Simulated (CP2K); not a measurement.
# CH8BNOSi (SMILES OCNB[SiH3]) at GFN2-xTB

Aim: the energy change on altering one bond length of CH8BNOSi at GFN2-xTB, from 2 runs. 

The results are computed with CP2K 2026.2.

## (1) The molecule

The species is CH8BNOSi (13 atoms), meant as a singlet with charge 0. As SMILES, `OCNB[SiH3]`. Geometry: a rough force-field guess. This is one conformer, not always the lowest.

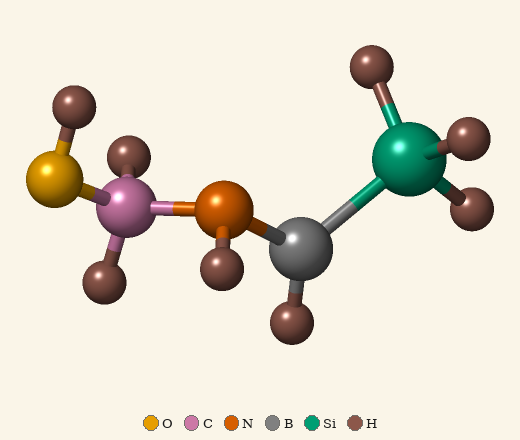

Viewed from a chosen angle; oxygen amber, carbon pink, nitrogen orange, boron grey, silicon teal, hydrogen brown.

## (2) A single-point energy at GFN2-xTB

Input file molecule.inp:

```
&FORCE_EVAL
   METHOD Quickstep
   &DFT
      CHARGE 0
      MULTIPLICITY 1
      # Quickstep
      &QS
         METHOD XTB
         EPS_DEFAULT 1.0E-10
         &XTB
            GFN_TYPE TBLITE
            &TBLITE
               METHOD GFN2
            &END
            CHECK_ATOMIC_CHARGES F
         &END
      &END
      # cluster boundary conditions
      &POISSON
         PERIODIC NONE
         POISSON_SOLVER ANALYTIC
      &END
      &SCF
         SCF_GUESS ATOMIC
         EPS_SCF 1.0E-06
         MAX_SCF 150
         ADDED_MOS 8
         &DIAGONALIZATION
            ALGORITHM STANDARD
         &END
         &MIXING
            METHOD DIRECT_P_MIXING
            ALPHA 0.4
         &END
         &SMEAR ON
            METHOD FERMI_DIRAC
            ELECTRONIC_TEMPERATURE [K] 300
         &END
      &END
      &PRINT
         &MOMENTS
            PERIODIC F
            REFERENCE COM
            MAX_MOMENT 1
         &END
         &MO ON
            ENERGIES T
            OCCUPATION_NUMBERS T
            NDIGITS 6
            &EACH
               QS_SCF 0
            &END
            ADD_LAST NUMERIC
         &END
         &HIRSHFELD OFF
         &END
      &END
   &END
   &SUBSYS
      # box in angstrom
      &CELL
         ABC [angstrom] 19.8 21.1 20.3
         PERIODIC NONE
      &END
      &COORD
         O      8.877450     8.006850    11.949650
         C      9.832450     8.726050    11.237550
         N      9.547850    10.172650    11.264350
         B     10.739350    10.926250    10.497450
         Si    10.180850    12.002450     8.958750
         H      7.998950     8.168550    11.400950
         H     10.839850     8.494050    11.721850
         H      9.902150     8.381050    10.177650
         H      9.653050    10.503350    12.315250
         H     11.801050    10.833850    10.849750
         H      9.514450    11.168450     7.984750
         H     11.408250    12.626150     8.421450
         H      9.204150    13.093150     9.394050
      &END
   &END
&END

&GLOBAL
   PROJECT_NAME molecule
   RUN_TYPE ENERGY
   PRINT_LEVEL MEDIUM
&END
```

Run with:

```sh
$ OMP_NUM_THREADS=1 cp2k.psmp -i molecule.inp > molecule.out 2>&1
```

What it wrote:

```text
CP2K| version string:                                       CP2K version 2026.2
[...]
 GLOBAL| Method name                                                        CP2K
[...]
 GLOBAL| Run type                                                         ENERGY
[...]
                             - Atoms:                                         13
[...]
                             - Spherical basis functions:                     33
[...]
 Number of electrons:                                                         30
[...]
  *** SCF run converged in    18 steps ***
[...]
  Fermi energy:                                                -0.31924178145329
[...]
 TB_DIPOLE| Moment [Debye]         -0.01396906       0.94848209      -1.29976450
 TB_DIPOLE| Derivative [a.u.]       0.00000000       0.00000000       0.00000000
[...]
 ENERGY| Total FORCE_EVAL ( QS ) energy [hartree]            -16.110090014954775
[...]
```

Run time: 0.3 s. Hardware: 1 thread of Arm Neoverse V1, shared host.

## (3) The distorted shape, same level

Input file qs.inp:

```
&GLOBAL
  PROJECT_NAME qs
  RUN_TYPE ENERGY
  PRINT_LEVEL MEDIUM
&END GLOBAL
&FORCE_EVAL
  METHOD Quickstep
  &DFT
    &QS
      METHOD XTB
      EPS_DEFAULT 1.0E-10
      &XTB
        GFN_TYPE TBLITE
        &TBLITE
          METHOD GFN2
        &END TBLITE
        CHECK_ATOMIC_CHARGES F
      &END XTB
    &END QS
    &POISSON
      PERIODIC NONE
      POISSON_SOLVER ANALYTIC
    &END POISSON
    &SCF
      SCF_GUESS ATOMIC
      EPS_SCF 1.0E-06
      MAX_SCF 150
      ADDED_MOS 8
      &DIAGONALIZATION
        ALGORITHM STANDARD
      &END DIAGONALIZATION
      &MIXING
        METHOD DIRECT_P_MIXING
        ALPHA 0.4
      &END MIXING
      &SMEAR ON
        METHOD FERMI_DIRAC
        ELECTRONIC_TEMPERATURE [K] 300
      &END SMEAR
    &END SCF
    &PRINT
      &MOMENTS
        PERIODIC F
        REFERENCE COM
        MAX_MOMENT 1
      &END MOMENTS
      &MO ON
        ENERGIES T
        OCCUPATION_NUMBERS T
        NDIGITS 6
        &EACH
          QS_SCF 0
        &END EACH
        ADD_LAST NUMERIC
      &END MO
      &HIRSHFELD OFF
      &END HIRSHFELD
    &END PRINT
  &END DFT
  &SUBSYS
    &CELL
      ABC 20 21.1 20.3
      PERIODIC NONE
    &END CELL
    &COORD
      O      9.065306     8.006850    11.949650
      C     10.020306     8.726050    11.237550
      N      9.735706    10.172650    11.264350
      B     10.927206    10.926250    10.497450
      Si    10.368706    12.002450     8.958750
      H      8.011094     8.200892    11.291203
      H     11.027706     8.494050    11.721850
      H     10.090006     8.381050    10.177650
      H      9.840906    10.503350    12.315250
      H     11.988906    10.833850    10.849750
      H      9.702306    11.168450     7.984750
      H     11.596106    12.626150     8.421450
      H      9.392006    13.093150     9.394050
    &END COORD
  &END SUBSYS
&END FORCE_EVAL
```

Run with:

```sh
$ OMP_NUM_THREADS=1 cp2k.psmp -i qs.inp > qs.out 2>&1
```

What it wrote:

```text
CP2K| version string:                                       CP2K version 2026.2
[...]
 GLOBAL| Method name                                                        CP2K
[...]
 GLOBAL| Run type                                                         ENERGY
[...]
                             - Atoms:                                         13
[...]
                             - Spherical basis functions:                     33
[...]
 Number of electrons:                                                         30
[...]
  *** SCF run converged in    18 steps ***
[...]
  Fermi energy:                                                -0.31895203503079
[...]
 TB_DIPOLE| Moment [Debye]         -0.14791432       0.97280106      -1.38821962
 TB_DIPOLE| Derivative [a.u.]       0.00000000       0.00000000       0.00000000
[...]
 ENERGY| Total FORCE_EVAL ( QS ) energy [hartree]            -16.079159234161860
[...]
```

Wall time 0.28 s (1 thread of Arm Neoverse V1, shared host).

## (4) What came out

At GFN2-xTB:

| quantity | value |
| --- | --- |
| first shape: total energy | -16.11009 Eh |
| first shape: dipole moment (from atomic charges alone) | 1.61 D |
| first shape: HOMO energy | -9.85 eV |
| first shape: LUMO energy | -7.79 eV |
| first shape: HOMO–LUMO gap | 2.06 eV |
| distorted shape: total energy | -16.07916 Eh |
| distorted shape: dipole moment (from atomic charges alone) | 1.70 D |
| distorted shape: HOMO energy | -9.84 eV |
| distorted shape: LUMO energy | -7.78 eV |
| distorted shape: HOMO–LUMO gap | 2.06 eV |
| energy change with the O1–H6 bond stretched from 1.048 to 1.258 Å | 0.842 eV |

With the O1–H6 bond stretched from 1.048 to 1.258 Å the energy rises by 0.84 eV (81.2 kJ/mol). The first shape isn't relaxed at this level, so the change isn't measured from a minimum. Mulliken charges (distorted shape) run from -0.41 on O1 to +0.38 on Si5.
